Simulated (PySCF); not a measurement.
BrCl: single-point calculation

System: BrCl (bromine chloride), SMILES ClBr.
Method: CCSD(T)/cc-pVDZ, RHF (PySCF 2.14.0).

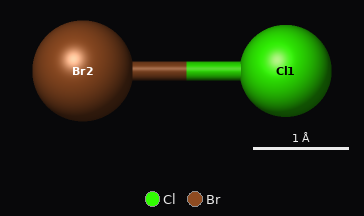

*The input geometry (ball-and-stick view, seen on its broad side; atoms are numbered from 1 in the order of the input).*

**Summary**

| quantity | value |
| --- | --- |
| outcome | converged |
| total energy | −3032.149576 hartree |
| SCF energy | −3031.858774 hartree |
| correlation energy | −0.290802 hartree |
| (T) correction | −0.006130 hartree |
| basis functions | 45 |
| T1 diagnostic | 0.005 |
| HOMO of the SCF reference | −11.48 eV |
| LUMO of the SCF reference | 0.56 eV |
| hardware | 1 thread of AMD EPYC (Zen 3), 16 GiB of memory available, shared host |
| wall time | 3.6 s |
| peak memory | 0.12 GiB |

**Input (input.py)**
```python
# bromine chloride
from pyscf import gto, scf, cc

mol = gto.M(
    atom='''
Cl   0.000000   0.000000   0.000000
Br   0.000000   0.000000   2.136065
''',
    max_memory=1860,
    basis='cc-pvdz',
    verbose=3,
    charge=0,
)

mf = scf.RHF(mol)
mf.conv_tol = 1e-05
mf.kernel()

mycc = cc.CCSD(mf, frozen=14)
mycc.kernel()
e_t = mycc.ccsd_t()
etot = mycc.e_tot + e_t
print('E = %.10f Eh' % etot)
```

Run as:
```bash
OMP_NUM_THREADS=1 python input.py
```

**Log**
```
converged SCF energy = -3031.85877449783
E(CCSD) = -3032.143446110556  E_corr = -0.2846716127271375
CCSD(T) correction = -0.00613015875668642
E = -3032.1495762693 Eh
```

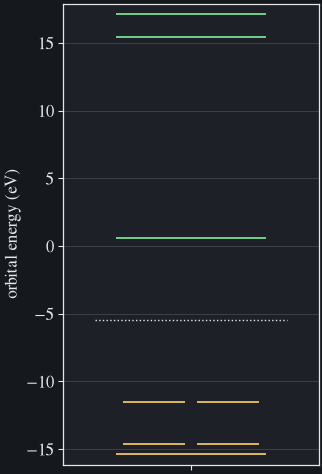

*Orbital energies near the frontier (SCF reference); the dotted line parts filled from empty levels, and levels within 0.02 eV of each other stand side by side.*

Highest filled −11.48 eV, lowest empty 0.56 eV, 12.04 eV apart.
